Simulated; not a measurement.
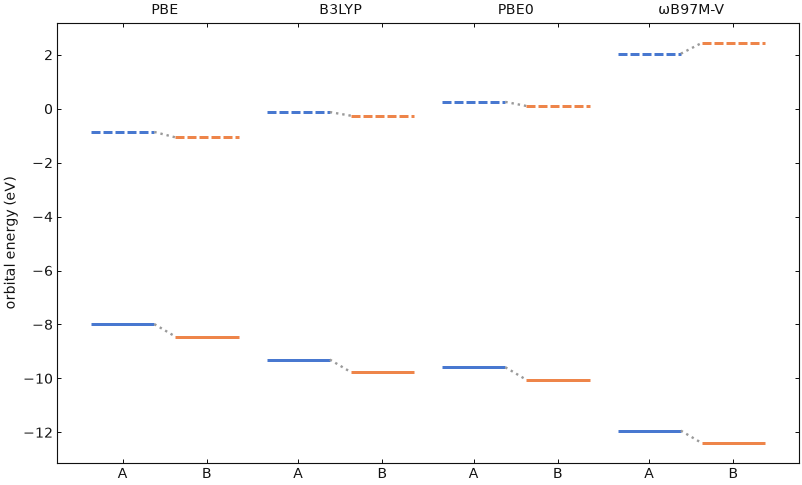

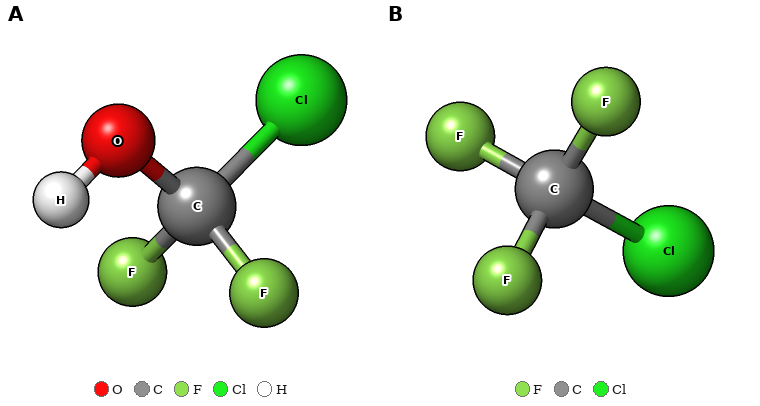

One change: A, CHClF₂O (SMILES OC(F)(F)Cl), becomes B, CClF₃ (SMILES FC(F)(F)Cl). OH on C is replaced by F. HOMO (solid) and LUMO (dashed) computed in def2-TZVPP at PBE0-D4/def2-TZVP geometries, both minima by their frequencies, gas phase. Empty levels above zero depend strongly on the basis.

Q: What does the change do to HOMO and LUMO?

A: PBE: the HOMO falls by 0.46 eV, the LUMO falls by 0.20 eV, and the separation goes from 7.13 to 7.39 eV. B3LYP: the HOMO falls by 0.46 eV, the LUMO falls by 0.13 eV, and the separation goes from 9.18 to 9.51 eV. PBE0: the HOMO falls by 0.47 eV, the LUMO falls by 0.15 eV, and the separation goes from 9.84 to 10.15 eV. ωB97M-V: the HOMO falls by 0.46 eV, the LUMO rises by 0.40 eV, and the separation goes from 13.98 to 14.84 eV.

Q: Do the functionals agree on the effect?

A: Not on every direction; the HOMO shift lies between −0.47 and −0.46 eV and the LUMO shift between −0.20 and 0.40 eV, while the separations themselves differ by up to 7.5 eV between functionals.
